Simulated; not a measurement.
Molecular dynamics, with input and output: Al2BH5 (part 1 of 3)

Al2BH5, computed with UKS r2SCAN-D4/def2-mTZVP.

It belongs to a series of runs on one base structure; here: dynamics from the highest image of the converged band. Figures and captions count atoms from 1; the log counts them from 0 in places.

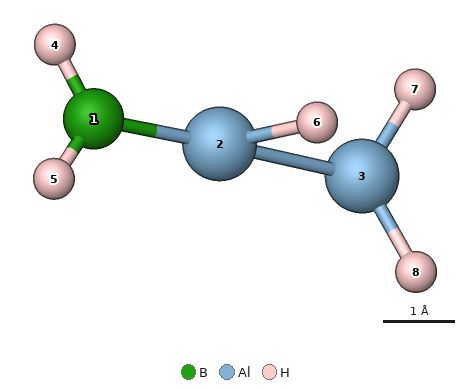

**Figure 1.** The starting structure (ball-and-stick view, seen at a tilt; atoms are numbered from 1 in the order of the input). Sticks mark near contacts.

Key numbers

| quantity | value |
| --- | --- |
| outcome | finished |
| mean temperature over the second half | 80 K |
| trajectory | 200 steps, 100 fs |
| ensemble | nve |
| temperature in the input | 100.0 K |
| time step | 0.5 fs |
| potential energy (last step) | −13947.0359 eV |
| mean-field energy (last step) | −13947.0087 eV |
| largest force (length of the vector) (last step) | 0.991 eV/Å |
| hardware | 2 threads of Arm Neoverse V2, 24 GiB of memory available, shared host |
| wall time | 9.9 min (CPU time 19 min) |
| peak memory | 0.2 GiB |

So short a trajectory is not equilibrated.

The input
```yaml
crystal:
  periodic: [false, false, false]
  atoms:
    - { symbol: B, position_ang: [-0.734646, 1.594826, -1.574041] }
    - { symbol: Al, position_ang: [-0.224951, 0.177722, -0.127425] }
    - { symbol: Al, position_ang: [0.214006, -1.505076, 1.619834] }
    - { symbol: H, position_ang: [-1.093551, 1.279725, -2.671407] }
    - { symbol: H, position_ang: [-0.736393, 2.7684, -1.339692] }
    - { symbol: H, position_ang: [1.382791, -0.271575, -0.074143] }
    - { symbol: H, position_ang: [0.338733, -3.030002, 1.17251] }
    - { symbol: H, position_ang: [0.854, -1.014021, 2.994375] }
magnetization:
  spin_polarized: true
basis:
  gaussian: { orbitals: def2-mTZVP }
hamiltonian:
  xc: r2scan
  dispersion: d4
md:
  timestep: 0.5
  n_steps: 200
  ensemble: nve
  temperature: 100.0
  initial_velocities: maxwell_boltzmann
  seed: 12181
```

Command:
```bash
dft run input.yaml --threads 2 --pin off --max-ram 3072MiB --backend cpu --events-out ev --progress --plain --runs-dir out
```

Log
```
Engine: dft, aarch64-unknown-linux-gnu
Functional definition: r2SCAN
  parameter k0 = 0.174
  parameter k1 = 0.065
  parameter a1 = 4.9479
  exchange = r2scan_x(k0 = k0, k1 = k1, a1 = a1)
  correlation = r2scan_c
856 factors; their error is unknown
mean field evaluation 1: about -13943.0625 eV, gradient 2.2e1 eV
mean field evaluation 2: about -13938.3458 eV, gradient 3.0e1 eV
mean field evaluation 4: about -13946.8910 eV, gradient 3.2e0 eV
mean field evaluation 8: about -13946.9793 eV, gradient 3.7e-2 eV
mean field evaluation 16: about -13945.6684 eV, gradient 6.2e0 eV
mean field -13946.97933820 eV, -512.5420370765 hartree, gradient 1.4e-5 eV, S^2 0.000000; 1 other end points of the search recorded, 0 dependent functions left out
the calculation of the forces begins
reference -13946.97935858 eV, -512.5420378255 hartree; 18, 18 occupied and 60, 60 virtual orbitals, 856 factors
md step     0: t =     0.00 fs  T =   100.0 K  F+E_penalty+E_count = -13947.00704920 eV  E_kin = 0.077556 eV  conserved = -13946.92949320 eV  (40 SCF iters)
these checks for a lower state are left out or cut short: starts, cluster_reference, orbital_swaps, neighbouring_geometries, increment
856 factors; their error is unknown
mean field -13946.97789665 eV, -512.5419841008 hartree, gradient 8.9e-6 eV, S^2 0.000000; 0 other end points of the search recorded, 0 dependent functions left out
the calculation of the forces begins
reference -13946.97791704 eV, -512.5419848500 hartree; 18, 18 occupied and 60, 60 virtual orbitals, 856 factors
md step     1: t =     0.50 fs  T =    98.2 K  F+E_penalty+E_count = -13947.00560510 eV  E_kin = 0.076130 eV  conserved = -13946.92947501 eV  (30 SCF iters)
[... from here on the SCF iterations and repeated set-up lines of each step are left out, up to the last step ...]
md step     2: t =     1.00 fs  T =    93.2 K  F+E_penalty+E_count = -13947.00174212 eV  E_kin = 0.072310 eV  conserved = -13946.92943227 eV  (30 SCF iters)
md step     3: t =     1.50 fs  T =    86.1 K  F+E_penalty+E_count = -13946.99612713 eV  E_kin = 0.066753 eV  conserved = -13946.92937460 eV  (30 SCF iters)
md step     4: t =     2.00 fs  T =    77.8 K  F+E_penalty+E_count = -13946.98966710 eV  E_kin = 0.060354 eV  conserved = -13946.92931330 eV  (29 SCF iters)
md step     5: t =     2.50 fs  T =    69.7 K  F+E_penalty+E_count = -13946.98333177 eV  E_kin = 0.054073 eV  conserved = -13946.92925893 eV  (30 SCF iters)
md step     6: t =     3.00 fs  T =    62.9 K  F+E_penalty+E_count = -13946.97798469 eV  E_kin = 0.048765 eV  conserved = -13946.92921994 eV  (29 SCF iters)
md step     7: t =     3.50 fs  T =    58.1 K  F+E_penalty+E_count = -13946.97424652 eV  E_kin = 0.045045 eV  conserved = -13946.92920177 eV  (29 SCF iters)
md step     8: t =     4.00 fs  T =    55.7 K  F+E_penalty+E_count = -13946.97240690 eV  E_kin = 0.043201 eV  conserved = -13946.92920638 eV  (29 SCF iters)
md step     9: t =     4.50 fs  T =    55.7 K  F+E_penalty+E_count = -13946.97239313 eV  E_kin = 0.043161 eV  conserved = -13946.92923200 eV  (30 SCF iters)
md step    10: t =     5.00 fs  T =    57.4 K  F+E_penalty+E_count = -13946.97379894 eV  E_kin = 0.044526 eV  conserved = -13946.92927343 eV  (29 SCF iters)
md step    11: t =     5.50 fs  T =    60.1 K  F+E_penalty+E_count = -13946.97596958 eV  E_kin = 0.046647 eV  conserved = -13946.92932244 eV  (29 SCF iters)
md step    12: t =     6.00 fs  T =    62.9 K  F+E_penalty+E_count = -13946.97813440 eV  E_kin = 0.048766 eV  conserved = -13946.92936879 eV  (35 SCF iters)
md step    13: t =     6.50 fs  T =    64.7 K  F+E_penalty+E_count = -13946.97956844 eV  E_kin = 0.050166 eV  conserved = -13946.92940222 eV  (36 SCF iters)
md step    14: t =     7.00 fs  T =    64.9 K  F+E_penalty+E_count = -13946.97975469 eV  E_kin = 0.050340 eV  conserved = -13946.92941453 eV  (37 SCF iters)
md step    15: t =     7.50 fs  T =    63.3 K  F+E_penalty+E_count = -13946.97851135 eV  E_kin = 0.049109 eV  conserved = -13946.92940204 eV  (37 SCF iters)
md step    16: t =     8.00 fs  T =    60.2 K  F+E_penalty+E_count = -13946.97604595 eV  E_kin = 0.046678 eV  conserved = -13946.92936746 eV  (37 SCF iters)
md step    17: t =     8.50 fs  T =    56.2 K  F+E_penalty+E_count = -13946.97290916 eV  E_kin = 0.043589 eV  conserved = -13946.92932016 eV  (29 SCF iters)
md step    18: t =     9.00 fs  T =    52.3 K  F+E_penalty+E_count = -13946.96984678 eV  E_kin = 0.040573 eV  conserved = -13946.92927399 eV  (29 SCF iters)
md step    19: t =     9.50 fs  T =    49.4 K  F+E_penalty+E_count = -13946.96758347 eV  E_kin = 0.038340 eV  conserved = -13946.92924328 eV  (30 SCF iters)
md step    20: t =    10.00 fs  T =    48.2 K  F+E_penalty+E_count = -13946.96660136 eV  E_kin = 0.037364 eV  conserved = -13946.92923784 eV  (29 SCF iters)
md step    21: t =    10.50 fs  T =    48.6 K  F+E_penalty+E_count = -13946.96698777 eV  E_kin = 0.037728 eV  conserved = -13946.92925966 eV  (28 SCF iters)
md step    22: t =    11.00 fs  T =    50.4 K  F+E_penalty+E_count = -13946.96840511 eV  E_kin = 0.039103 eV  conserved = -13946.92930203 eV  (29 SCF iters)
md step    23: t =    11.50 fs  T =    52.7 K  F+E_penalty+E_count = -13946.97019429 eV  E_kin = 0.040842 eV  conserved = -13946.92935198 eV  (30 SCF iters)
md step    24: t =    12.00 fs  T =    54.4 K  F+E_penalty+E_count = -13946.97157409 eV  E_kin = 0.042179 eV  conserved = -13946.92939493 eV  (30 SCF iters)
md step    25: t =    12.50 fs  T =    54.7 K  F+E_penalty+E_count = -13946.97186772 eV  E_kin = 0.042449 eV  conserved = -13946.92941912 eV  (41 SCF iters)
md step    26: t =    13.00 fs  T =    53.2 K  F+E_penalty+E_count = -13946.97068682 eV  E_kin = 0.041268 eV  conserved = -13946.92941891 eV  (30 SCF iters)
md step    27: t =    13.50 fs  T =    49.8 K  F+E_penalty+E_count = -13946.96802420 eV  E_kin = 0.038629 eV  conserved = -13946.92939511 eV  (29 SCF iters)
md step    28: t =    14.00 fs  T =    45.0 K  F+E_penalty+E_count = -13946.96424377 eV  E_kin = 0.034890 eV  conserved = -13946.92935410 eV  (29 SCF iters)
md step    29: t =    14.50 fs  T =    39.6 K  F+E_penalty+E_count = -13946.95998392 eV  E_kin = 0.030679 eV  conserved = -13946.92930531 eV  (30 SCF iters)
md step    30: t =    15.00 fs  T =    34.5 K  F+E_penalty+E_count = -13946.95600994 eV  E_kin = 0.026751 eV  conserved = -13946.92925899 eV  (30 SCF iters)
md step    31: t =    15.50 fs  T =    30.7 K  F+E_penalty+E_count = -13946.95305237 eV  E_kin = 0.023828 eV  conserved = -13946.92922415 eV  (28 SCF iters)
md step    32: t =    16.00 fs  T =    29.0 K  F+E_penalty+E_count = -13946.95166284 eV  E_kin = 0.022456 eV  conserved = -13946.92920723 eV  (29 SCF iters)
md step    33: t =    16.50 fs  T =    29.5 K  F+E_penalty+E_count = -13946.95210953 eV  E_kin = 0.022898 eV  conserved = -13946.92921147 eV  (29 SCF iters)
md step    34: t =    17.00 fs  T =    32.3 K  F+E_penalty+E_count = -13946.95432425 eV  E_kin = 0.025088 eV  conserved = -13946.92923662 eV  (27 SCF iters)
md step    35: t =    17.50 fs  T =    36.9 K  F+E_penalty+E_count = -13946.95790631 eV  E_kin = 0.028627 eV  conserved = -13946.92927899 eV  (30 SCF iters)
md step    36: t =    18.00 fs  T =    42.4 K  F+E_penalty+E_count = -13946.96218212 eV  E_kin = 0.032850 eV  conserved = -13946.92933177 eV  (30 SCF iters)
md step    37: t =    18.50 fs  T =    47.6 K  F+E_penalty+E_count = -13946.96631491 eV  E_kin = 0.036929 eV  conserved = -13946.92938585 eV  (30 SCF iters)
md step    38: t =    19.00 fs  T =    51.6 K  F+E_penalty+E_count = -13946.96945220 eV  E_kin = 0.040022 eV  conserved = -13946.92943063 eV  (36 SCF iters)
md step    39: t =    19.50 fs  T =    53.4 K  F+E_penalty+E_count = -13946.97089261 eV  E_kin = 0.041436 eV  conserved = -13946.92945626 eV  (37 SCF iters)
md step    40: t =    20.00 fs  T =    52.6 K  F+E_penalty+E_count = -13946.97024226 eV  E_kin = 0.040787 eV  conserved = -13946.92945552 eV  (37 SCF iters)
md step    41: t =    20.50 fs  T =    49.1 K  F+E_penalty+E_count = -13946.96752609 eV  E_kin = 0.038100 eV  conserved = -13946.92942619 eV  (37 SCF iters)
md step    42: t =    21.00 fs  T =    43.6 K  F+E_penalty+E_count = -13946.96321790 eV  E_kin = 0.033845 eV  conserved = -13946.92937293 eV  (37 SCF iters)
md step    43: t =    21.50 fs  T =    37.2 K  F+E_penalty+E_count = -13946.95816408 eV  E_kin = 0.028857 eV  conserved = -13946.92930707 eV  (30 SCF iters)
md step    44: t =    22.00 fs  T =    31.2 K  F+E_penalty+E_count = -13946.95340362 eV  E_kin = 0.024159 eV  conserved = -13946.92924445 eV  (30 SCF iters)
md step    45: t =    22.50 fs  T =    26.7 K  F+E_penalty+E_count = -13946.94992037 eV  E_kin = 0.020719 eV  conserved = -13946.92920108 eV  (30 SCF iters)
md step    46: t =    23.00 fs  T =    24.8 K  F+E_penalty+E_count = -13946.94839443 eV  E_kin = 0.019206 eV  conserved = -13946.92918811 eV  (29 SCF iters)
md step    47: t =    23.50 fs  T =    25.6 K  F+E_penalty+E_count = -13946.94902922 eV  E_kin = 0.019821 eV  conserved = -13946.92920820 eV  (28 SCF iters)
md step    48: t =    24.00 fs  T =    28.7 K  F+E_penalty+E_count = -13946.95151018 eV  E_kin = 0.022256 eV  conserved = -13946.92925466 eV  (30 SCF iters)
md step    49: t =    24.50 fs  T =    33.3 K  F+E_penalty+E_count = -13946.95510735 eV  E_kin = 0.025793 eV  conserved = -13946.92931401 eV  (30 SCF iters)
md step    50: t =    25.00 fs  T =    38.1 K  F+E_penalty+E_count = -13946.95888449 eV  E_kin = 0.029514 eV  conserved = -13946.92937035 eV  (31 SCF iters)
md step    51: t =    25.50 fs  T =    42.0 K  F+E_penalty+E_count = -13946.96194603 eV  E_kin = 0.032536 eV  conserved = -13946.92941023 eV  (31 SCF iters)
md step    52: t =    26.00 fs  T =    44.1 K  F+E_penalty+E_count = -13946.96364909 eV  E_kin = 0.034223 eV  conserved = -13946.92942582 eV  (42 SCF iters)
md step    53: t =    26.50 fs  T =    44.2 K  F+E_penalty+E_count = -13946.96372993 eV  E_kin = 0.034314 eV  conserved = -13946.92941593 eV  (31 SCF iters)
md step    54: t =    27.00 fs  T =    42.5 K  F+E_penalty+E_count = -13946.96232679 eV  E_kin = 0.032942 eV  conserved = -13946.92938517 eV  (31 SCF iters)
md step    55: t =    27.50 fs  T =    39.4 K  F+E_penalty+E_count = -13946.95991089 eV  E_kin = 0.030569 eV  conserved = -13946.92934181 eV  (31 SCF iters)
md step    56: t =    28.00 fs  T =    35.9 K  F+E_penalty+E_count = -13946.95715711 eV  E_kin = 0.027861 eV  conserved = -13946.92929579 eV  (30 SCF iters)
md step    57: t =    28.50 fs  T =    32.9 K  F+E_penalty+E_count = -13946.95478820 eV  E_kin = 0.025532 eV  conserved = -13946.92925648 eV  (30 SCF iters)
md step    58: t =    29.00 fs  T =    31.2 K  F+E_penalty+E_count = -13946.95342519 eV  E_kin = 0.024194 eV  conserved = -13946.92923131 eV  (30 SCF iters)
md step    59: t =    29.50 fs  T =    31.3 K  F+E_penalty+E_count = -13946.95346687 eV  E_kin = 0.024242 eV  conserved = -13946.92922501 eV  (30 SCF iters)
md step    60: t =    30.00 fs  T =    33.2 K  F+E_penalty+E_count = -13946.95501369 eV  E_kin = 0.025775 eV  conserved = -13946.92923899 eV  (30 SCF iters)
md step    61: t =    30.50 fs  T =    36.8 K  F+E_penalty+E_count = -13946.95784512 eV  E_kin = 0.028574 eV  conserved = -13946.92927116 eV  (29 SCF iters)
md step    62: t =    31.00 fs  T =    41.4 K  F+E_penalty+E_count = -13946.96145374 eV  E_kin = 0.032138 eV  conserved = -13946.92931607 eV  (30 SCF iters)
md step    63: t =    31.50 fs  T =    46.1 K  F+E_penalty+E_count = -13946.96513362 eV  E_kin = 0.035768 eV  conserved = -13946.92936546 eV  (30 SCF iters)
md step    64: t =    32.00 fs  T =    49.9 K  F+E_penalty+E_count = -13946.96811358 eV  E_kin = 0.038704 eV  conserved = -13946.92940911 eV  (35 SCF iters)
md step    65: t =    32.50 fs  T =    51.9 K  F+E_penalty+E_count = -13946.96971797 eV  E_kin = 0.040281 eV  conserved = -13946.92943694 eV  (37 SCF iters)
md step    66: t =    33.00 fs  T =    51.7 K  F+E_penalty+E_count = -13946.96952536 eV  E_kin = 0.040084 eV  conserved = -13946.92944111 eV  (36 SCF iters)
md step    67: t =    33.50 fs  T =    49.1 K  F+E_penalty+E_count = -13946.96748947 eV  E_kin = 0.038071 eV  conserved = -13946.92941843 eV  (36 SCF iters)
md step    68: t =    34.00 fs  T =    44.6 K  F+E_penalty+E_count = -13946.96398490 eV  E_kin = 0.034613 eV  conserved = -13946.92937228 eV  (37 SCF iters)
md step    69: t =    34.50 fs  T =    39.2 K  F+E_penalty+E_count = -13946.95975095 eV  E_kin = 0.030438 eV  conserved = -13946.92931257 eV  (30 SCF iters)
md step    70: t =    35.00 fs  T =    34.1 K  F+E_penalty+E_count = -13946.95573323 eV  E_kin = 0.026479 eV  conserved = -13946.92925401 eV  (30 SCF iters)
md step    71: t =    35.50 fs  T =    30.5 K  F+E_penalty+E_count = -13946.95285435 eV  E_kin = 0.023643 eV  conserved = -13946.92921181 eV  (28 SCF iters)
md step    72: t =    36.00 fs  T =    29.1 K  F+E_penalty+E_count = -13946.95177690 eV  E_kin = 0.022580 eV  conserved = -13946.92919718 eV  (30 SCF iters)
md step    73: t =    36.50 fs  T =    30.3 K  F+E_penalty+E_count = -13946.95273071 eV  E_kin = 0.023517 eV  conserved = -13946.92921349 eV  (28 SCF iters)
md step    74: t =    37.00 fs  T =    33.8 K  F+E_penalty+E_count = -13946.95546073 eV  E_kin = 0.026205 eV  conserved = -13946.92925532 eV  (30 SCF iters)
md step    75: t =    37.50 fs  T =    38.7 K  F+E_penalty+E_count = -13946.95931042 eV  E_kin = 0.030000 eV  conserved = -13946.92931049 eV  (30 SCF iters)
md step    76: t =    38.00 fs  T =    43.9 K  F+E_penalty+E_count = -13946.96341005 eV  E_kin = 0.034046 eV  conserved = -13946.92936425 eV  (30 SCF iters)
md step    77: t =    38.50 fs  T =    48.4 K  F+E_penalty+E_count = -13946.96690685 eV  E_kin = 0.037503 eV  conserved = -13946.92940359 eV  (29 SCF iters)
md step    78: t =    39.00 fs  T =    51.3 K  F+E_penalty+E_count = -13946.96916881 eV  E_kin = 0.039748 eV  conserved = -13946.92942060 eV  (29 SCF iters)
md step    79: t =    39.50 fs  T =    52.2 K  F+E_penalty+E_count = -13946.96991090 eV  E_kin = 0.040497 eV  conserved = -13946.92941380 eV  (29 SCF iters)
md step    80: t =    40.00 fs  T =    51.4 K  F+E_penalty+E_count = -13946.96922313 eV  E_kin = 0.039836 eV  conserved = -13946.92938719 eV  (41 SCF iters)
md step    81: t =    40.50 fs  T =    49.2 K  F+E_penalty+E_count = -13946.96751056 eV  E_kin = 0.038162 eV  conserved = -13946.92934853 eV  (29 SCF iters)
md step    82: t =    41.00 fs  T =    46.5 K  F+E_penalty+E_count = -13946.96537284 eV  E_kin = 0.036066 eV  conserved = -13946.92930710 eV  (30 SCF iters)
md step    83: t =    41.50 fs  T =    44.1 K  F+E_penalty+E_count = -13946.96345825 eV  E_kin = 0.034187 eV  conserved = -13946.92927170 eV  (29 SCF iters)
md step    84: t =    42.00 fs  T =    42.6 K  F+E_penalty+E_count = -13946.96232300 eV  E_kin = 0.033074 eV  conserved = -13946.92924931 eV  (29 SCF iters)
md step    85: t =    42.50 fs  T =    42.6 K  F+E_penalty+E_count = -13946.96231924 eV  E_kin = 0.033075 eV  conserved = -13946.92924410 eV  (29 SCF iters)
md step    86: t =    43.00 fs  T =    44.2 K  F+E_penalty+E_count = -13946.96352730 eV  E_kin = 0.034270 eV  conserved = -13946.92925715 eV  (30 SCF iters)
md step    87: t =    43.50 fs  T =    47.0 K  F+E_penalty+E_count = -13946.96573936 eV  E_kin = 0.036453 eV  conserved = -13946.92928600 eV  (29 SCF iters)
md step    88: t =    44.00 fs  T =    50.5 K  F+E_penalty+E_count = -13946.96849723 eV  E_kin = 0.039172 eV  conserved = -13946.92932532 eV  (29 SCF iters)
md step    89: t =    44.50 fs  T =    53.9 K  F+E_penalty+E_count = -13946.97117945 eV  E_kin = 0.041812 eV  conserved = -13946.92936727 eV  (29 SCF iters)
md step    90: t =    45.00 fs  T =    56.4 K  F+E_penalty+E_count = -13946.97312807 eV  E_kin = 0.043726 eV  conserved = -13946.92940235 eV  (35 SCF iters)
md step    91: t =    45.50 fs  T =    57.2 K  F+E_penalty+E_count = -13946.97379778 eV  E_kin = 0.044376 eV  conserved = -13946.92942144 eV  (36 SCF iters)
md step    92: t =    46.00 fs  T =    56.1 K  F+E_penalty+E_count = -13946.97289957 eV  E_kin = 0.043482 eV  conserved = -13946.92941776 eV  (35 SCF iters)
md step    93: t =    46.50 fs  T =    53.0 K  F+E_penalty+E_count = -13946.97050588 eV  E_kin = 0.041117 eV  conserved = -13946.92938899 eV  (34 SCF iters)
md step    94: t =    47.00 fs  T =    48.7 K  F+E_penalty+E_count = -13946.96708273 eV  E_kin = 0.037744 eV  conserved = -13946.92933911 eV  (36 SCF iters)
md step    95: t =    47.50 fs  T =    44.0 K  F+E_penalty+E_count = -13946.96342357 eV  E_kin = 0.034145 eV  conserved = -13946.92927856 eV  (30 SCF iters)
md step    96: t =    48.00 fs  T =    40.3 K  F+E_penalty+E_count = -13946.96048391 eV  E_kin = 0.031262 eV  conserved = -13946.92922218 eV  (30 SCF iters)
md step    97: t =    48.50 fs  T =    38.6 K  F+E_penalty+E_count = -13946.95914880 eV  E_kin = 0.029963 eV  conserved = -13946.92918535 eV  (30 SCF iters)
md step    98: t =    49.00 fs  T =    39.7 K  F+E_penalty+E_count = -13946.95999451 eV  E_kin = 0.030815 eV  conserved = -13946.92917913 eV  (29 SCF iters)
md step    99: t =    49.50 fs  T =    43.7 K  F+E_penalty+E_count = -13946.96311762 eV  E_kin = 0.033911 eV  conserved = -13946.92920652 eV  (28 SCF iters)
md step   100: t =    50.00 fs  T =    50.1 K  F+E_penalty+E_count = -13946.96808900 eV  E_kin = 0.038828 eV  conserved = -13946.92926131 eV  (28 SCF iters)
md step   101: t =    50.50 fs  T =    57.7 K  F+E_penalty+E_count = -13946.97405041 eV  E_kin = 0.044720 eV  conserved = -13946.92932995 eV  (28 SCF iters)
md step   102: t =    51.00 fs  T =    65.2 K  F+E_penalty+E_count = -13946.97992409 eV  E_kin = 0.050528 eV  conserved = -13946.92939592 eV  (30 SCF iters)
md step   103: t =    51.50 fs  T =    71.2 K  F+E_penalty+E_count = -13946.98467022 eV  E_kin = 0.055226 eV  conserved = -13946.92944443 eV  (29 SCF iters)
```
